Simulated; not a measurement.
# S on Ag(111): change of the work function

How does S on the fcc site change the work function of Ag(111) as the layer fills?

Method: plane-wave DFT, PBE, built-in PAW.

## Step 1: Set-up

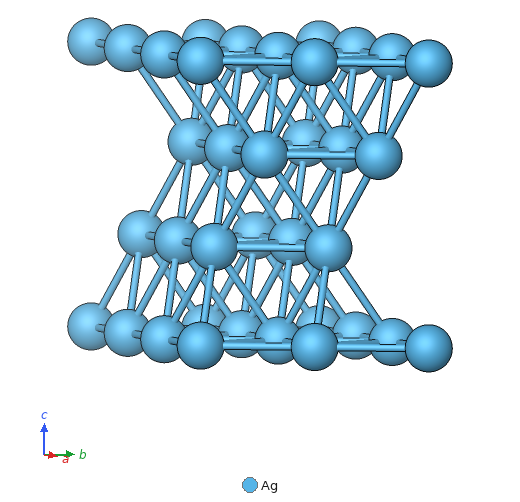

Start, viewed from the side, with the c axis up; silver blue. 3×2×1 cells are drawn. Some periodic images of atoms are drawn too.

The cell holds 4 atoms: 4 Ag. Cell: a = 2.892 Å, b = 2.892 Å, c = 25.084 Å, α = 90.0°, β = 90.0°, γ = 60.0°. Vacuum lies along c.

## Step 2: The clean slab

The bare slab comes first, as the zero from which every change is counted. The two lowest layers are held at bulk places and the upper ones relax. The dipole correction removes the false field that a one-sided slab makes across the periodic vacuum, so each face gets a flat vacuum level of its own.

input.yaml

```yaml
crystal:
  lattice:
    - [2.8920667351, 0.0, 0.0]
    - [1.4460333675, 2.504603262, 0.0]
    - [0.0, 0.0, 25.084087803]
  atoms:
    - { symbol: Ag, position: [0.0, 0.0, 0.3587931947] }
    - { symbol: Ag, position: [0.3333333333, 0.3333333333, 0.4529310649] }
    - { symbol: Ag, position: [0.6666666667, 0.6666666667, 0.5470689351] }
    - { symbol: Ag, position: [0.0, 0.0, 0.6412068053] }
kpoints:
  mp_grid: { grid: [12, 12, 1] }
hamiltonian:
  xc: pbe
scf:
  occupations: { method: fermi_dirac, width: 0.1 }
  convergence: { dr2_threshold: 1.0e-08 }
efield:
  axis: 3
  dipole_correction: true
  ramp_position: 0.97
  ramp_width: 0.06
relax:
  f_tol: 0.02
  max_steps: 60
  constraints: [{ sites: [0, 1] }]
output:
  write_potential: true
  write_density: true
  volumetric_format: npy
```

Run with:

```
> dft run input.yaml --threads 4 --pin off --max-ram 12288MiB --backend cpu --events-out ev --progress --plain --runs-dir out
```

Numbers of over 12 decimals in the logs are rounded to 6 here.

Output:

```text
Engine: dft, x86_64-unknown-linux-gnu
Pseudopotentials: kind: paw
Pseudopotential: Ag, paw, valence charge 19, recommended cutoff 420 eV (normal), Ag.paw
Functional definition: PBE
  parameter kappa = 0.804
  parameter beta = 0.066725
  exchange = pbe_x(kappa = kappa, mu = beta*pi^2/3)
  correlation = pbe_c(beta = beta)
Crystal: 4 atoms, lattice volume = 181.696 Å³
Basis set: ecut = 420 eV, 3551 PW (Γ), exchange–correlation on 40×40×360 points (8 copies of the dense FFT grid, shifted against one another)
Bands: 46, of which v1, the nominal top of the filled ones, is band 38 counted from 1 (37 counted from 0)
Symmetry: 6 space group operations
k-points: 19 of 144 (time reversal used)
Non-local potential: Ag, projectors of the file, l = 0: 3, l = 1: 2, l = 2: 2, l = 3: 1
PAW form: soft (Blöchl's): semilocal exchange-correlation on the pseudo side does not see the compensation charge
PAW one-centre angular grid: Ag, 590 points (default); XC on 64 Gauss nodes
Initial density: superposition of atomic densities (neutral atoms: chi_scale 0, normalization atom), corrected by the library's trained network
Initial wavefunctions: pseudopotential atomic-orbital guess
Functional: x = pbe(κ = 0.804, μ = 0.219515), c = pbe(β = 0.066725)
SCF iter   1: F=—  HF=-30361.536039 eV  |F-HF|=—  |Δ(HF+E_count)|=         —  Δρ=1.43e-3  dr2=2.13e-2  ethr=1.77e-3  p=0.000 e·Å  D=2.60e-13 V/Å  ΔV_dip=-0.00 eV  dr2_dipole=1.51e-9  V_vac-E_F(+/−)=4.39/4.39 eV  ⟨swp⟩=7.4  Hψ=3672  notcnv=0  defer=12
efield: sawtooth ramp at fractional position 0.9700 (set: `efield.ramp_position`, or a place that a band, a saddle search or an elastic batch's reference lends), width 0.0600; the density the first Hamiltonian is built on has a dipole p = 0.000 e·Å; the dipole correction subtracts the counter field D = 2.60e-13 V/Å, which shifts the + side's vacuum level by -0.00 eV against the − side's; the planar-averaged density in the ramp window peaks in size at 3.3e-6 e/Å³
preconditioner: auto → LDOS  [metal: Δε(μ)=0.132 eV  Ē_g=9.346 eV  σ=0.100 eV  W_gap=0.32  n_scr=18 (ndim 8)  ℏωp=18.3 eV  f_vac=0.583  D(μ)=0.82/eV (n_scr^D=6)  β→1.0]
SCF iter   2: F=—  HF=-30361.540478 eV  |F-HF|=—  |Δ(HF+E_count)|=   4.44e-3  Δρ=1.71e-3  dr2=1.09e-2  ethr=2.80e-5  p=-0.000 e·Å  D=-9.71e-6 V/Å  ΔV_dip=0.00 eV  dr2_dipole=2.74e-10  V_vac-E_F(+/−)=4.43/4.43 eV  ⟨swp⟩=2.2  Hψ=1740  notcnv=0  defer=25
SCF iter   3: F=—  HF=-30361.538901 eV  |F-HF|=—  |Δ(HF+E_count)|=   1.58e-3  Δρ=5.15e-4  dr2=3.96e-4  ethr=1.43e-5  p=-0.000 e·Å  D=-2.41e-6 V/Å  ΔV_dip=0.00 eV  dr2_dipole=6.47e-10  V_vac-E_F(+/−)=4.45/4.45 eV  ⟨swp⟩=2.0  Hψ=1312  notcnv=0  defer=25
SCF iter   4: F=—  HF=-30361.538822 eV  |F-HF|=—  |Δ(HF+E_count)|=   7.92e-5  Δρ=7.08e-5  dr2=1.22e-5  ethr=5.20e-7  p=-0.000 e·Å  D=-1.67e-6 V/Å  ΔV_dip=0.00 eV  dr2_dipole=2.17e-10  V_vac-E_F(+/−)=4.45/4.45 eV  ⟨swp⟩=3.2  Hψ=1672  notcnv=0  defer=25
SCF iter   5: F=—  HF=-30361.538823 eV  |F-HF|=—  |Δ(HF+E_count)|=   1.14e-6  Δρ=2.65e-5  dr2=1.77e-6  ethr=1.60e-8  p=-0.000 e·Å  D=-5.17e-8 V/Å  ΔV_dip=0.00 eV  dr2_dipole=1.38e-12  V_vac-E_F(+/−)=4.45/4.45 eV  ⟨swp⟩=2.6  Hψ=1527  notcnv=0  defer=25
SCF iter   6: F=—  HF=-30361.538866 eV  |F-HF|=—  |Δ(HF+E_count)|=   4.34e-5  Δρ=9.16e-6  dr2=1.38e-7  ethr=2.33e-9  p=0.000 e·Å  D=8.83e-8 V/Å  ΔV_dip=-0.00 eV  dr2_dipole=4.89e-13  V_vac-E_F(+/−)=4.46/4.46 eV  ⟨swp⟩=2.2  Hψ=1236  notcnv=0  defer=25
SCF iter   7: F=—  HF=-30361.538866 eV  |F-HF|=—  |Δ(HF+E_count)|=   3.48e-8  Δρ=3.15e-6  dr2=2.12e-8  ethr=1.82e-10  p=0.000 e·Å  D=3.41e-8 V/Å  ΔV_dip=-0.00 eV  dr2_dipole=1.92e-13  V_vac-E_F(+/−)=4.46/4.46 eV  ⟨swp⟩=2.5  Hψ=1570  notcnv=0  defer=25
SCF iter   8: F=-30361.538866 eV  HF=-30361.538866 eV  |F-HF|=2.69e-9  |Δ(HF+E_count)|=   5.26e-9  Δρ=6.68e-7  dr2=5.47e-10  ethr=1.32e-11  p=-0.000 e·Å  D=-4.59e-9 V/Å  ΔV_dip=0.00 eV  dr2_dipole=6.23e-15  V_vac-E_F(+/−)=4.46/4.46 eV  ⟨swp⟩=8.7  Hψ=5211  notcnv=0
SCF 1 converged in 8 iterations: F = -30361.538866 eV  dr2 = 5.47e-10
  greatest PAW one-centre occupation: 1.000 electrons in one spin orbital (limit 2), on the Ag atom at site 1 (counted from 0), in its partial waves of l = 0
relax step   1: F+E_penalty+E_count = -30361.53886649 eV  Δ(F+E_penalty+E_count) = +0.000e0 eV  max|allowed force component| = 1.394e-1 eV/Å  Δτ_max = 0.0000 Å  (8 SCF iters, accepted)
Initial density: handed on by an earlier stage of this run
Initial wavefunctions: those handed on with the density
iter 1 solved again at ethr=1.65e-5 eV; its pass at ethr=3.10e-3 eV (dr2=1.25e-2 eV) is discarded
SCF iter   1: F=—  HF=-30361.545673 eV  |F-HF|=—  |Δ(HF+E_count)|=         —  Δρ=2.56e-3  dr2=1.12e-2  ethr=1.65e-5  p=-0.000 e·Å  D=-2.49e-8 V/Å  ΔV_dip=0.00 eV  dr2_dipole=8.08e-5  V_vac-E_F(+/−)=4.45/4.45 eV  ⟨swp⟩=2.0  Hψ=3443  notcnv=0  defer=33
efield: sawtooth ramp at fractional position 0.9700 (set: `efield.ramp_position`, or a place that a band, a saddle search or an elastic batch's reference lends), width 0.0600; the density the first Hamiltonian is built on has a dipole p = -0.000 e·Å; the dipole correction subtracts the counter field D = -2.49e-8 V/Å, which shifts the + side's vacuum level by +0.00 eV against the − side's; the planar-averaged density in the ramp window peaks in size at 6.5e-7 e/Å³
preconditioner: auto → LDOS  [metal: Δε(μ)=0.209 eV  Ē_g=9.267 eV  σ=0.100 eV  W_gap=0.48  n_scr=18 (ndim 8)  ℏωp=18.3 eV  f_vac=0.579  D(μ)=0.92/eV (n_scr^D=6)  β→1.0]
SCF iter   2: F=—  HF=-30361.545699 eV  |F-HF|=—  |Δ(HF+E_count)|=   2.62e-5  Δρ=2.20e-3  dr2=1.62e-2  ethr=1.47e-5  p=0.001 e·Å  D=1.26e-3 V/Å  ΔV_dip=-0.03 eV  dr2_dipole=1.53e-3  V_vac-E_F(+/−)=4.40/4.43 eV  ⟨swp⟩=2.1  Hψ=1485  notcnv=0  defer=33
SCF iter   3: F=—  HF=-30361.542209 eV  |F-HF|=—  |Δ(HF+E_count)|=   3.49e-3  Δρ=4.16e-4  dr2=3.20e-4  ethr=1.47e-5  p=-0.002 e·Å  D=-1.87e-3 V/Å  ΔV_dip=0.05 eV  dr2_dipole=4.02e-5  V_vac-E_F(+/−)=4.49/4.44 eV  ⟨swp⟩=2.0  Hψ=1399  notcnv=0  defer=33
SCF iter   4: F=—  HF=-30361.542181 eV  |F-HF|=—  |Δ(HF+E_count)|=   2.77e-5  Δρ=2.30e-4  dr2=1.11e-4  ethr=4.21e-7  p=-0.001 e·Å  D=-1.01e-3 V/Å  ΔV_dip=0.03 eV  dr2_dipole=2.24e-7  V_vac-E_F(+/−)=4.47/4.44 eV  ⟨swp⟩=2.2  Hψ=1528  notcnv=0  defer=33
SCF iter   5: F=—  HF=-30361.542167 eV  |F-HF|=—  |Δ(HF+E_count)|=   1.42e-5  Δρ=3.25e-5  dr2=3.42e-6  ethr=1.46e-7  p=-0.001 e·Å  D=-1.14e-3 V/Å  ΔV_dip=0.03 eV  dr2_dipole=7.57e-7  V_vac-E_F(+/−)=4.47/4.44 eV  ⟨swp⟩=2.0  Hψ=1327  notcnv=0  defer=33
SCF iter   6: F=—  HF=-30361.542212 eV  |F-HF|=—  |Δ(HF+E_count)|=   4.50e-5  Δρ=1.26e-5  dr2=2.99e-7  ethr=4.51e-9  p=-0.001 e·Å  D=-1.17e-3 V/Å  ΔV_dip=0.03 eV  dr2_dipole=8.78e-9  V_vac-E_F(+/−)=4.47/4.44 eV  ⟨swp⟩=2.0  Hψ=1297  notcnv=0  defer=33
SCF iter   7: F=—  HF=-30361.542212 eV  |F-HF|=—  |Δ(HF+E_count)|=   9.47e-8  Δρ=3.85e-6  dr2=3.52e-8  ethr=3.94e-10  p=-0.001 e·Å  D=-1.17e-3 V/Å  ΔV_dip=0.03 eV  dr2_dipole=3.31e-12  V_vac-E_F(+/−)=4.47/4.44 eV  ⟨swp⟩=2.0  Hψ=1501  notcnv=0  defer=33
SCF iter   8: F=-30361.542212 eV  HF=-30361.542212 eV  |F-HF|=3.05e-9  |Δ(HF+E_count)|=   2.52e-8  Δρ=8.95e-7  dr2=1.21e-9  ethr=1.32e-11  p=-0.001 e·Å  D=-1.16e-3 V/Å  ΔV_dip=0.03 eV  dr2_dipole=2.60e-11  V_vac-E_F(+/−)=4.47/4.44 eV  ⟨swp⟩=9.0  Hψ=5308  notcnv=0
SCF 2 converged in 8 iterations: F = -30361.542212 eV  dr2 = 1.21e-9
relax step   2: F+E_penalty+E_count = -30361.54221218 eV  Δ(F+E_penalty+E_count) = -3.346e-3 eV  max|allowed force component| = 5.879e-2 eV/Å  Δτ_max = 0.1208 Å  (8 SCF iters, accepted)
SCF iter   1: F=—  HF=-30361.543999 eV  |F-HF|=—  |Δ(HF+E_count)|=         —  Δρ=9.71e-4  dr2=1.77e-3  ethr=2.01e-5  p=-0.001 e·Å  D=-1.16e-3 V/Å  ΔV_dip=0.03 eV  dr2_dipole=5.25e-5  V_vac-E_F(+/−)=4.48/4.45 eV  ⟨swp⟩=3.8  Hψ=2048  notcnv=0  defer=33
efield: sawtooth ramp at fractional position 0.9700 (set: `efield.ramp_position`, or a place that a band, a saddle search or an elastic batch's reference lends), width 0.0600; the density the first Hamiltonian is built on has a dipole p = -0.001 e·Å; the dipole correction subtracts the counter field D = -1.16e-3 V/Å, which shifts the + side's vacuum level by +0.03 eV against the − side's; the planar-averaged density in the ramp window peaks in size at 7.8e-7 e/Å³
preconditioner: auto → LDOS  [metal: Δε(μ)=0.206 eV  Ē_g=9.288 eV  σ=0.100 eV  W_gap=0.47  n_scr=18 (ndim 8)  ℏωp=18.3 eV  f_vac=0.581  D(μ)=0.89/eV (n_scr^D=6)  β→1.0]
SCF iter   2: F=—  HF=-30361.544032 eV  |F-HF|=—  |Δ(HF+E_count)|=   3.31e-5  Δρ=9.28e-4  dr2=2.53e-3  ethr=2.33e-6  p=-0.002 e·Å  D=-1.70e-3 V/Å  ΔV_dip=0.04 eV  dr2_dipole=3.84e-5  V_vac-E_F(+/−)=4.50/4.46 eV  ⟨swp⟩=2.7  Hψ=1897  notcnv=0  defer=33
SCF iter   3: F=—  HF=-30361.543451 eV  |F-HF|=—  |Δ(HF+E_count)|=   5.81e-4  Δρ=1.90e-4  dr2=6.10e-5  ethr=2.33e-6  p=-0.001 e·Å  D=-6.14e-4 V/Å  ΔV_dip=0.02 eV  dr2_dipole=4.88e-6  V_vac-E_F(+/−)=4.47/4.45 eV  ⟨swp⟩=2.0  Hψ=1396  notcnv=0  defer=33
SCF iter   4: F=—  HF=-30361.543434 eV  |F-HF|=—  |Δ(HF+E_count)|=   1.67e-5  Δρ=8.92e-5  dr2=1.40e-5  ethr=8.03e-8  p=-0.001 e·Å  D=-8.67e-4 V/Å  ΔV_dip=0.02 eV  dr2_dipole=8.54e-9  V_vac-E_F(+/−)=4.47/4.45 eV  ⟨swp⟩=2.5  Hψ=1546  notcnv=0  defer=33
SCF iter   5: F=—  HF=-30361.543412 eV  |F-HF|=—  |Δ(HF+E_count)|=   2.29e-5  Δρ=1.46e-5  dr2=9.74e-7  ethr=1.84e-8  p=-0.001 e·Å  D=-8.27e-4 V/Å  ΔV_dip=0.02 eV  dr2_dipole=2.55e-7  V_vac-E_F(+/−)=4.47/4.45 eV  ⟨swp⟩=2.0  Hψ=1332  notcnv=0  defer=33
SCF iter   6: F=—  HF=-30361.543462 eV  |F-HF|=—  |Δ(HF+E_count)|=   5.05e-5  Δρ=4.76e-6  dr2=6.35e-8  ethr=1.28e-9  p=-0.001 e·Å  D=-8.00e-4 V/Å  ΔV_dip=0.02 eV  dr2_dipole=9.81e-9  V_vac-E_F(+/−)=4.47/4.45 eV  ⟨swp⟩=2.0  Hψ=1200  notcnv=0  defer=33
SCF iter   7: F=—  HF=-30361.543462 eV  |F-HF|=—  |Δ(HF+E_count)|=   2.79e-8  Δρ=1.89e-6  dr2=1.05e-8  ethr=1.32e-11  p=-0.001 e·Å  D=-7.97e-4 V/Å  ΔV_dip=0.02 eV  dr2_dipole=1.82e-11  V_vac-E_F(+/−)=4.47/4.45 eV  ⟨swp⟩=9.1  Hψ=5603  notcnv=0
SCF iter   8: F=-30361.543462 eV  HF=-30361.543462 eV  |F-HF|=9.97e-10  |Δ(HF+E_count)|=   4.23e-9  Δρ=4.65e-7  dr2=2.71e-10  ethr=1.32e-11  p=-0.001 e·Å  D=-7.96e-4 V/Å  ΔV_dip=0.02 eV  dr2_dipole=8.87e-14  V_vac-E_F(+/−)=4.47/4.45 eV  ⟨swp⟩=8.2  Hψ=5047  notcnv=0
SCF 3 converged in 8 iterations: F = -30361.543462 eV  dr2 = 2.71e-10
relax step   3: F+E_penalty+E_count = -30361.54346218 eV  Δ(F+E_penalty+E_count) = -1.250e-3 eV  max|allowed force component| = 3.526e-3 eV/Å  Δτ_max = 0.0437 Å  (8 SCF iters, accepted)
NSCF: frozen V_eff on 19 k-points
the band table was solved once a step of the walk had ended and its energy, with any forces and stress, was formed, with the checks that follow a solve (4634 applications of the Hamiltonian). They found nothing against the state; the energy, forces and stress were not computed again (output.eigenvalues in the input reference)
WARN: The input density's exchange-correlation potential varies sharply where the density is thin. Do not read a vacuum level from v_tot or v_xc, or from such a field of the output density. On a cell that repeats whose density bears no net charge and no dipole along the vacuum's axis use v_es (v_loc + v_h of the components); under efield.dipole_correction with no amplitude use v_es + v_field, which holds any external [...]
SCF converged after 8 iterations
Free energy (F): -30361.543462 eV
Harris-Foulkes:  -30361.543462 eV  (|F-HF|=9.97e-10)
Internal energy: -30361.511446 eV  (E = F + TS)
E sigma→0 (E₀):  -30361.527454 eV
Entropy (-TS):   -0.032016 eV (-8.004 meV/atom)
Fermi energy:    3.774940 eV
Dipole field:    D = -0.000797 V/Å  (p = -0.000800 e·Å, saw-weighted, corrected)
Work function:   Φ+ = 4.4694 eV   Φ− = 4.4494 eV
Levels:          The Fermi level and band energies are counted from a zero that moves with the ramp; work functions are not
--- Per-component energies (eV) ---
  E_band       = -1960.547779
  E_kinetic    = 2109.099075
  E_local      = -128020.278076  (includes V_loc(G=0)·N_el)
  E_nonlocal   = 320.756909
  E_hartree    = 63107.809397
  E_xc         = -738.272181
  E_vxc        = -937.843935  (∫ρ·V_xc dr)
  E_paw        = -15609.056264  (= ΣΔE_a)
  E_vpaw       = -1647.903650  (= ΣTr[D̂ρ^β])
  E_aug_tail   = 0.001306  (compensation charges beyond the density's cutoff)
  E_efield     = 0.000000  (sawtooth field / dipole correction)
  E_vefield    = 0.001582  (∫n·V_field dr)
  E_ewald      = 48468.428387
  E_smearing   = -0.032016  (= −TS)
  E_closure    = -0.000000  (closes the sum)
  Σ components = -30361.543462   (vs F -30361.543462, Δ=0.00e0)
--- Forces (eV/Å), atoms counted from 1 ---
  atom   1  Ag    -0.00000000     0.00000000    -0.13252269
  atom   2  Ag     0.00000000    -0.00000000     0.12981890
  atom   3  Ag    -0.00000000    -0.00000000     0.00352626
  atom   4  Ag    -0.00000000     0.00000000    -0.00082120
  max |Σ_I F_I| component: 1.27e-6 eV/Å
--- Band table (eV; the first three rows and the last of 19) ---
  k-point 0: bands = [... 34 lower, 0.3804, 0.4880, 0.4880, 0.7234, 0.7234, 2.7357, 3.9494, 7.7601, ... 4 higher]
  k-point 1: bands = [... 34 lower, 0.3192, 0.4035, 0.4876, 0.7293, 1.0045, 3.0032, 4.3438, 7.8970, ... 4 higher]
  k-point 2: bands = [... 34 lower, 0.1786, 0.4121, 0.4831, 0.7430, 1.5725, 3.6517, 5.3129, 8.3086, ... 4 higher]
  k-point 18: bands = [... 34 lower, 0.6631, 0.6714, 7.1502, 7.3285, 7.3357, 8.0731, 8.0825, 8.4313, ... 4 higher]
--- Relaxed structure (3 steps of the walk, 3 accepted, 0 SCFs on fresh bases) ---
  F+E_penalty+E_count = -30361.54346218 eV   max|allowed force component| = 3.526e-3 eV/Å
  atoms:
    - { symbol: Ag, position: [0.0, 0.0, 0.3587931947] }
    - { symbol: Ag, position: [0.333333, 0.333333, 0.452931] }
    - { symbol: Ag, position: [0.666667, 0.666667, 0.548158] }
    - { symbol: Ag, position: [2.544538891699038e-18, -1.1400004350531172e-18, 0.644283] }
```

Run time: 5 s. Hardware: 4 threads of Intel Xeon 6975P-C (Granite Rapids), shared host; peak memory 0.58 GiB.

Step by step:

| step | energy less that of the first step (eV) | largest force component (eV/Å) |
| --- | --- | --- |
| 1 | 0.0000 | 0.1394 |
| 2 | -0.0033 | 0.0588 |
| 3 | -0.0046 | 0.0035 |

Forces are held to the 6 operations that the run works with; a distortion that breaks them can't arise in this run.

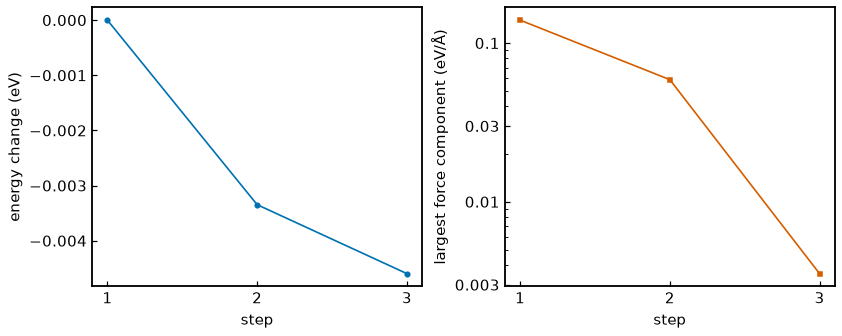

Energy and largest force along the relaxation.

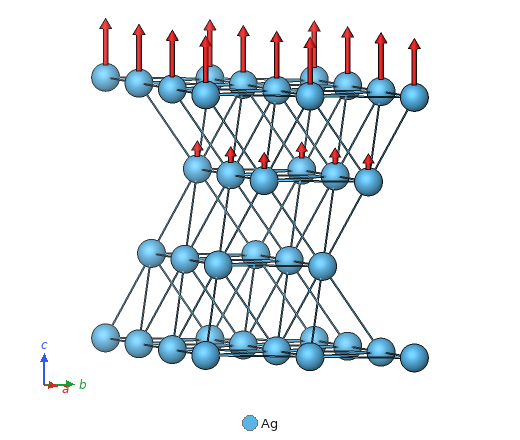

Displacements in the relaxation, exaggerated; the longest in the cell stands for 0.08 Å. 3×2×1 cells are drawn. Some periodic images of atoms are drawn too.

The atoms that moved most (Å):

| atom | dx | dy | dz | length |
| --- | --- | --- | --- | --- |
| Ag4 | 0.000 | 0.000 | 0.077 | 0.077 |
| Ag3 | 0.000 | 0.000 | 0.027 | 0.027 |

The relaxed structure:

```xyz
4
Lattice="2.8921 0.0000 0.0000 1.4460 2.5046 0.0000 0.0000 0.0000 25.0841" Properties=species:S:1:pos:R:3
Ag    0.0000    0.0000    9.0000
Ag    1.4460    0.8349   11.3614
Ag    2.8921    1.6697   13.7500
Ag    0.0000    0.0000   16.1612
```

Numbers from this step:

- energy at zero smearing: -30361.5275 eV
- work function, upper face: 4.469 eV
- dipole along the normal: -8.00e-4 e·Å

Running mean over 2.361 Å of the planar mean; the ramp of the sawtooth is left out. Table of electron's electrostatic potential energy less the Fermi level by z:

```
z (Å)  electron's electrostatic potential energy less the Fermi level (eV)
    4                                                                 4.45
    6                                                                 4.38
    8                                                                -2.25
   10                                                                -6.03
   12                                                                -5.92
   14                                                                -5.97
   16                                                                -5.86
   18                                                                 2.97
   20                                                                 4.46
   22                                                                 4.47
```

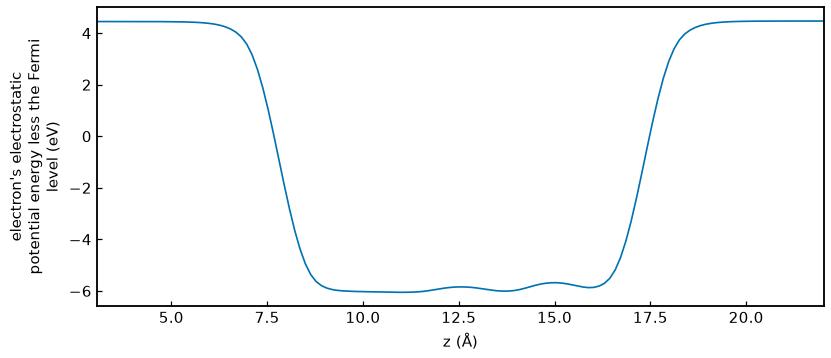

Electron's electrostatic potential energy less the Fermi level, plotted against z.

The relaxation took 3 steps and lowered the energy by 0.0046 eV; the largest force on the free atoms ends at 0.0035 eV/Å.

The work function of the upper face is 4.47 eV.

(Part 1 of 5 ends here.)

[Logs are printed without paths, hosts, clocks, repeated set-up lines and the standing remarks that a program may print on its own settings, such as how far it seeks lower states.]

[Hosts, paths, dates, database ids (printed as entryN), source tags and the programs' standing remarks are cut or masked in the printed files.]

[Maps of the electrostatic potential energy from the program leave out the sawtooth potential of an applied field or a dipole correction, so their vacuum need not be flat; planar profiles and work functions include it.]
